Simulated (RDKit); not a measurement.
# One shape, several levels: [SiPNH7]+ (SMILES [NH3+][SiH2]P)

Aim: a comparison of 3 runs (MMFF94, UFF, extended Hückel) of [SiPNH7]+. The job is set up through a Python script.

The results are computed with RDKit 2026.09.1.

### Step 1. The molecule

[SiPNH7]+: 10 atoms, total charge +1, spin state singlet. As SMILES, `[NH3+][SiH2]P`. Geometry: relaxed at GFN2-xTB. This is one conformer, not always the lowest.

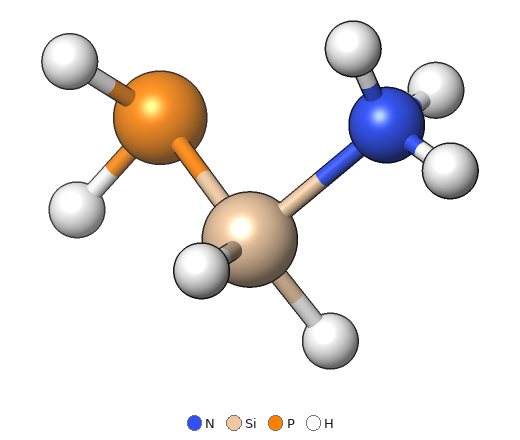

Viewed from a chosen angle; nitrogen blue, silicon light orange, phosphorus orange, hydrogen white.

### Step 2. The energy at MMFF94 (run 1)

Input file mol.sdf:

```

     RDKit          3D

 10  9  0  0  0  0  0  0  0  0999 V2000
   -1.0154    0.7260   -0.7440 N   0  0  0  0  0  0  0  0  0  0  0  0
    0.0118   -0.7941   -0.0359 Si  0  0  0  0  0  4  0  0  0  0  0  0
    1.2157    0.2630    1.4992 P   0  0  0  0  0  0  0  0  0  0  0  0
   -1.7695    0.4142   -1.3566 H   0  0  0  0  0  0  0  0  0  0  0  0
   -0.4350    1.3688   -1.2836 H   0  0  0  0  0  0  0  0  0  0  0  0
   -1.4402    1.2655    0.0118 H   0  0  0  0  0  0  0  0  0  0  0  0
    0.4568   -1.3255   -1.3227 H   0  0  0  0  0  0  0  0  0  0  0  0
   -1.1189   -1.5574    0.4796 H   0  0  0  0  0  0  0  0  0  0  0  0
    1.7696   -0.8821    2.0598 H   0  0  0  0  0  0  0  0  0  0  0  0
    2.3251    0.5215    0.6924 H   0  0  0  0  0  0  0  0  0  0  0  0
  2  1  1  0
  3  2  1  0
  4  1  1  0
  5  1  1  0
  6  1  1  0
  7  2  1  0
  8  2  1  0
  9  3  1  0
 10  3  1  0
M  CHG  1   1   1
M  END
$$$$
```

Input file job.py:

```python
import json
import numpy as np
from rdkit import Chem
from rdkit.Chem import AllChem

m = Chem.MolFromMolFile("mol.sdf", removeHs=False)
symbols = [a.GetSymbol() for a in m.GetAtoms()]
start = m.GetConformer().GetPositions().copy()

props = AllChem.MMFFGetMoleculeProperties(m, mmffVariant="MMFF94")
ff = AllChem.MMFFGetMoleculeForceField(m, props)
e = ff.CalcEnergy()
g = np.array(ff.CalcGrad()).reshape(-1, 3)
print(f"MMFF94 energy {e:.5f} kcal/mol, gradient norm {np.linalg.norm(g):.4f} kcal/mol/angstrom")
print("atom  type  charge   gradient")
for i, a in enumerate(symbols):
    print(f"{a:<2}{i + 1:<3} {props.GetMMFFAtomType(i):4d} {props.GetMMFFPartialCharge(i):8.4f}  " + " ".join(f"{c:9.4f}" for c in g[i]))
names = ["Bond", "Angle", "StretchBend", "Oop", "Torsion", "VdW", "Ele"]
terms = []
for name in names:
    for other in names:
        getattr(props, f"SetMMFF{other}Term")(other == name)
    terms.append(AllChem.MMFFGetMoleculeForceField(m, props).CalcEnergy())
    print(f"{name:<12} {terms[-1]:11.5f} kcal/mol")
json.dump(dict(symbols=symbols, start=start.tolist(), energy=e, gradient=g.tolist(), charges_other=[props.GetMMFFPartialCharge(i) for i in range(len(symbols))], atom_types=[str(props.GetMMFFAtomType(i)) for i in range(len(symbols))], energy_term_names=names, energy_terms=terms), open("results.json", "w"))
```

Launch:

```console
$ python job.py
```

The log of the run:

```text
MMFF94 energy -66.44444 kcal/mol, gradient norm 95.0442 kcal/mol/angstrom
atom  type  charge   gradient
N 1     34  -0.9350   -13.6351   14.7626  -10.7921
Si2     19   1.2210    45.6281  -63.0113   24.6596
P 3     26  -0.4280    14.9203   -1.3466   11.0414
H 4     36   0.4500    -2.5756   19.2673   -1.1293
H 5     36   0.4500   -17.4827    9.3209   -2.2597
H 6     36   0.4500    -6.1539   10.3172  -15.0885
H 7      5  -0.2000    -9.9023    1.0808    0.4057
H 8      5  -0.2000     1.8574    3.3019   -5.0987
H 9     71   0.0960    -5.4131    8.7293   -5.9912
H 10    71   0.0960    -7.2431   -2.4222    4.2528
Bond             8.37093 kcal/mol
Angle            7.20493 kcal/mol
StretchBend     -1.91023 kcal/mol
Oop              0.00000 kcal/mol
Torsion          0.60821 kcal/mol
VdW             -0.22164 kcal/mol
Ele            -80.49664 kcal/mol
```

Run time: 0.2 s. Hardware: 1 thread of Intel Xeon Platinum 8488C (Sapphire Rapids), shared host.

### Step 3. The energy at UFF (run 2)

Input file mol.xyz:

```xyz
10

N     -1.015420     0.726030    -0.744010
Si     0.011810    -0.794080    -0.035900
P      1.215730     0.263050     1.499180
H     -1.769510     0.414210    -1.356590
H     -0.435020     1.368770    -1.283560
H     -1.440160     1.265460     0.011760
H      0.456760    -1.325500    -1.322740
H     -1.118890    -1.557380     0.479560
H      1.769620    -0.882090     2.059850
H      2.325100     0.521510     0.692450
```

Input file ff.py:

```python
# UFF energy with RDKit
import json
import numpy as np
from rdkit import Chem
from rdkit.Chem import AllChem
from rdkit.Chem import rdDetermineBonds

mol = Chem.MolFromXYZFile("mol.xyz")
rdDetermineBonds.DetermineBonds(mol, charge=1)
print("perceived SMILES:", Chem.MolToSmiles(Chem.RemoveHs(mol)))
symbols = [a.GetSymbol() for a in mol.GetAtoms()]
start = mol.GetConformer().GetPositions().copy()

ff = AllChem.UFFGetMoleculeForceField(mol)
e = ff.CalcEnergy()
g = np.array(ff.CalcGrad()).reshape(-1, 3)
print(f"UFF energy {e:.5f} kcal/mol, gradient norm {np.linalg.norm(g):.4f} kcal/mol/angstrom")
json.dump(dict(symbols=symbols, start=start.tolist(), energy=e, gradient=g.tolist()), open("results.json", "w"))
```

Launch:

```console
$ python ff.py
```

The log of the run:

```text
perceived SMILES: [NH3+][SiH2]P
UFF energy 24.83234 kcal/mol, gradient norm 223.2687 kcal/mol/angstrom
```

Run time: 0.2 s. Hardware: 1 thread of Intel Xeon Platinum 8488C (Sapphire Rapids), shared host.

### Step 4. The charge distribution at extended Hückel (run 3)

mol.xyz is that of step 3.

Input file run.py:

```python
import json
import numpy as np
from rdkit import Chem
from rdkit.Chem import AllChem
from rdkit.Chem import rdDetermineBonds
from rdkit.Chem import rdEHTTools

m = Chem.MolFromXYZFile("mol.xyz")
symbols = [a.GetSymbol() for a in m.GetAtoms()]
start = m.GetConformer().GetPositions().copy()

m.GetAtomWithIdx(0).SetFormalCharge(1)  # sets the electron count
ok, res = rdEHTTools.RunMol(m, keepOverlapAndHamiltonianMatrices=True)
if not ok:
    raise RuntimeError("the extended Hueckel run failed")
eps = np.array(res.GetOrbitalEnergies())
nel = res.numElectrons
homo = (nel + 1) // 2 - 1
print(f"{res.numOrbitals} orbitals, {nel} valence electrons, sum of one-electron energies {res.totalEnergy:.4f} eV")
for i in range(max(0, homo - 5), min(len(eps), homo + 4)):
    print(f"{i + 1:4d} {eps[i]:10.4f} eV", "(HOMO)" if i == homo else "(LUMO)" if i == homo + 1 else "")
q = np.array(res.GetAtomicCharges())
print("Mulliken charges:", " ".join(f"{a}{i + 1}={c:+.3f}" for i, (a, c) in enumerate(zip(symbols, q))))
op = res.GetReducedOverlapPopulationMatrix()
pairs = [(k, i, op[i * (i + 1) // 2 + k]) for i in range(len(symbols)) for k in range(i) if abs(op[i * (i + 1) // 2 + k]) > 0.1]
print("reduced overlap populations above 0.1")
for k, i, p in pairs:
    print(f"  {symbols[k]}{k + 1}-{symbols[i]}{i + 1} {p:7.3f}")
json.dump(dict(symbols=symbols, start=start.tolist(), energy=res.totalEnergy * 23.060548, homo=eps[homo], lumo=eps[homo + 1] if homo + 1 < len(eps) else None, orbital_energies=eps.round(4).tolist(), charges_mulliken=q.tolist(), bond_orders=[[k + 1, i + 1, round(p, 4)] for k, i, p in pairs], nel=nel), open("results.json", "w"))
```

Launch:

```console
$ python run.py
```

The log of the run:

```text
19 orbitals, 20 valence electrons, sum of one-electron energies -359.8928 eV
   5   -16.7529 eV
   6   -16.4861 eV
   7   -15.6560 eV
   8   -14.6732 eV
   9   -14.3370 eV
  10   -14.0600 eV (HOMO)
  11    -2.4393 eV (LUMO)
  12     1.5774 eV
  13     1.8010 eV
Mulliken charges: N1=-0.257 Si2=+1.239 P3=-0.388 H4=+0.224 H5=+0.224 H6=+0.224 H7=-0.235 H8=-0.235 H9=+0.101 H10=+0.104
reduced overlap populations above 0.1
  N1-Si2   0.418
  Si2-P3   0.855
  N1-H4   0.722
  N1-H5   0.724
  N1-H6   0.726
  Si2-H7   0.735
  Si2-H8   0.744
  P3-H9   0.783
  P3-H10   0.782
```

It took 0.2 s on 1 thread of Intel Xeon Platinum 8488C (Sapphire Rapids), shared host.

Atomic charges (e):

| atom | Mulliken |
| --- | --- |
| N1 | -0.257 |
| Si2 | +1.239 |
| P3 | -0.388 |
| H4 | +0.224 |
| H5 | +0.224 |
| H6 | +0.224 |
| H7 | -0.235 |
| H8 | -0.235 |
| H9 | +0.101 |
| H10 | +0.104 |

### Step 5. Overview of the runs

| run | level | task | energy (Eh) | largest force (eV/Å) | wall time |
| --- | --- | --- | --- | --- | --- |
| 1 | MMFF94 | energy | -0.105886 | 3.539 | 0.2 s |
| 2 | UFF | energy | 0.039573 | 7.355 | 0.2 s |
| 3 | extended Hückel | properties | -13.225817 | – | 0.2 s |

### Step 6. Outcome

```
                      quantity         value
run 3: sum of orbital energies  -13.22582 Eh
            run 3: HOMO energy     -14.06 eV
            run 3: LUMO energy      -2.44 eV
          run 3: HOMO–LUMO gap      11.62 eV
```

**Reading.** Force-field and semi-empirical energies have zeros of their own, so their totals don't compare. All runs together took 0.6 s, the longest 0.2 s.
